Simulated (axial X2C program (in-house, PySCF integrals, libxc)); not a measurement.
SbAs: relativistic diatomic calculation

System: SbAs, single determinant with Ω = 1 (not the lowest found). The distance is the PBE0 minimum at charge 0.
Method: expectation values, HF and Kohn-Sham, two-component X2C with atomic mean-field Coulomb and Gaunt terms, Sb dyall-cv3z, As dyall-cv3z (cores contracted) (axial X2C program (in-house, PySCF integrals, libxc)).

The input:
```
{"zs": [51, 33], "q": 0, "bas": ["dyall-cv3z", "dyall-cv3z"], "r0": 2.61, "levels": ["PBE0", "HF", "B3LYP", "LDA", "PBE50"], "nst": 3}
```

The line is the task of a batch: nuclear charges, charge, bases, the levels to run, a first guess of the distance and further settings. This report covers the levels named above. The log is that of the reference distance, started from orbitals converged before.

The run was one of a batch that the task file lists, launched with:
```bash
python <driver script> task.json out
```

Output:
```
two-component X2C + atomic mean field  PBE0
basis functions 227  fitting functions 1239  grid points 5800
iter        total energy     max residual
   1      -8737.551003530     3.69e-06
   2      -8737.551003531     3.89e-06
converged
one-electron -12816.68968477  Coulomb 3949.63872116  exact exchange -62.96798132  xc functional -192.88415092  nuclear repulsion 389.93224430  atomic mean-field constant -4.58015198
```

Expectation values by level of theory:

```csv
quantity,PBE0,HF,B3LYP,LDA,PBE50
effective field for an electron dipole moment (GV/cm),2.15,3.80,2.56,2.73,2.24
field gradient at the first nucleus (a.u.),−4.47,−5.02,−4.32,−4.16,−4.72
field gradient at the second nucleus (a.u.),−2.28,−2.45,−2.25,−2.15,−2.33
"A∥/gI, first nucleus (MHz)",1640,1770,1580,1620,1620
"A∥/gI, second nucleus (MHz)",1030,693,1030,1080,984
```

Each column comes from one determinant with 2 or more unpaired spinors, which can mix states, in a basis with contracted cores. The spread over the levels shows only part of the uncertainty.

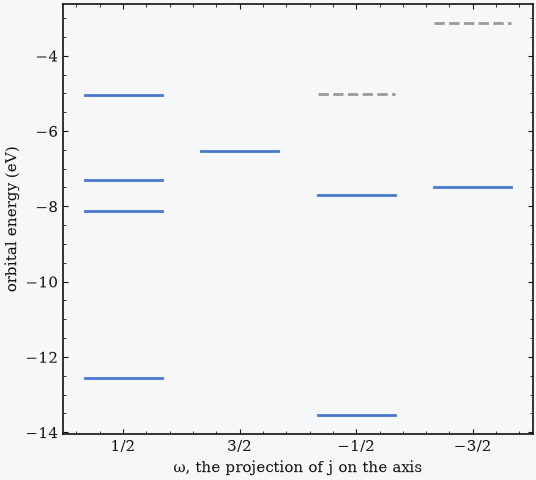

Figure 1. Orbital energies (PBE0) near the frontier at 2.28 Å, filled (solid) and empty (dashed). The highest filled spinor (1/2; 48 % Sb p, 41 % As p) lies at −5.05 eV, the lowest empty one (−1/2; 50 % Sb p, 45 % As p) at −5.02 eV.

Results in brief:

- outcome: converged
- hardware: 1 thread of Intel Xeon @ 2.50GHz (Skylake/Cascade Lake), 32 GiB of memory available, shared host
- wall time: 8.7 s
- peak memory: 0.5 GiB
